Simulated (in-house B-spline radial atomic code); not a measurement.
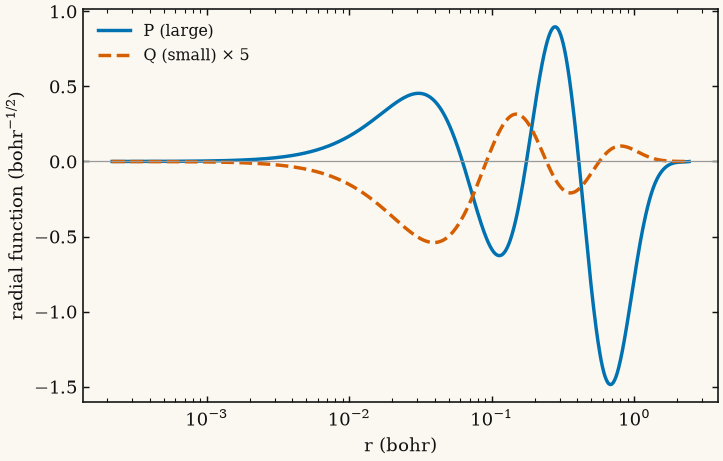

U²⁷⁺ (Z = 92, 65 electrons); electrons: [Kr] 4d10 4f14 5s2 5p3 (open shells shared over both j by 2j + 1). Method: Dirac-Hartree-Fock, average of configuration, Fermi nucleus, basis-set limit; computed with an in-house B-spline radial code.

The plot shows the large and small radial components of the 5p3/2 spinor.

> Read the plot.

The spinor has κ = −2: the large component has l = 1 and 3 radial nodes (r = 0.0624, 0.175 and 0.409 bohr), the small one has l = 2. The small component carries 0.12 % of the norm; ⟨r⟩ = 0.694 bohr and the eigenvalue is −816.7 eV.

A run of the calculation behind this took 1.7 s of wall time on one thread (processor not recorded).
